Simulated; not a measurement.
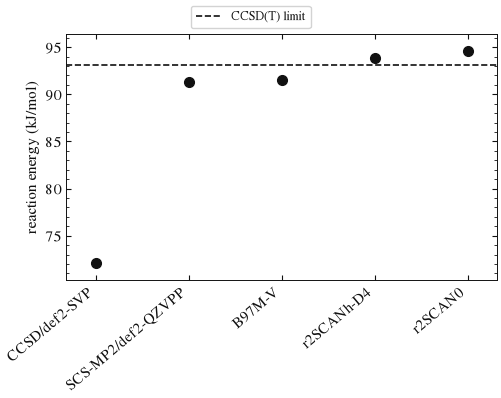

Electronic reaction energy of CH₆F₂Si₂ (C[SiH2][SiH](F)F) + Si₂H₅OCl (O[SiH]([SiH3])Cl) → CH₇ClOSi₂ (CO[SiH]([SiH3])Cl) + Si₂H₄F₂ (F[SiH](F)[SiH3]) (SMILES in brackets) at several levels (functionals in def2-TZVPP unless a basis is named), isolated molecules at PBE0-D4 triple-zeta geometries, minima by their frequencies, no zero-point or thermal terms. The line is frozen-core CCSD(T) at the basis limit (MP2 extrapolated from triple and quadruple zeta, plus CCSD(T) less MP2 in a smaller set). No dispersion term is added to r2SCAN0. The distance of CCSD/def2-SVP and SCS-MP2/def2-QZVPP to the limit includes basis error.

> Which level comes closest to the line (CCSD(T) limit), and which misses most?

Closest r2SCANh-D4 (93.8 kJ/mol), against 93.1 kJ/mol; farthest CCSD/def2-SVP (72.1 kJ/mol).

> What do zero-point energy and temperature add?

Zero-point change −2.1 kJ/mol; at 298.15 K and 1 bar the CCSD(T) limit plus thermal terms gives an enthalpy of reaction of 91.0 and a free energy of 90.8 kJ/mol (harmonic PBE0-D4 modes, ideal gas).

Note: one conformer of each flexible molecule.
